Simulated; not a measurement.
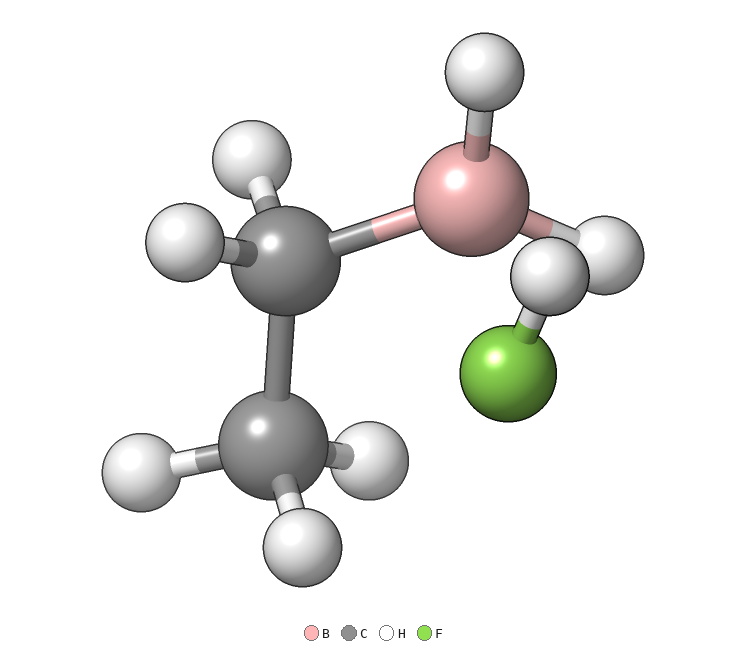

Source: calculation with the program.

A ball-and-stick model of a molecule. Every bond is drawn as one stick, whatever its order.

### Give the formula.

C2H8BF, 12 atoms: 2 carbon, 8 hydrogen, 1 boron and 1 fluorine. Judged by distances it falls into 2 fragments: C2H7B, HF.

### What is the point group of this geometry?

C1.

### Count the bonded pairs by element.

5 C–H, 2 B–H, 1 C–B, 1 C–C, 1 F–H. Sticks follow a distance rule.

Run time: the PBE0-D4/def2-TZVP run behind this (12 atoms in its input) took 1.8 min (wall time) on 4 threads (processor not recorded). The program was a development build.
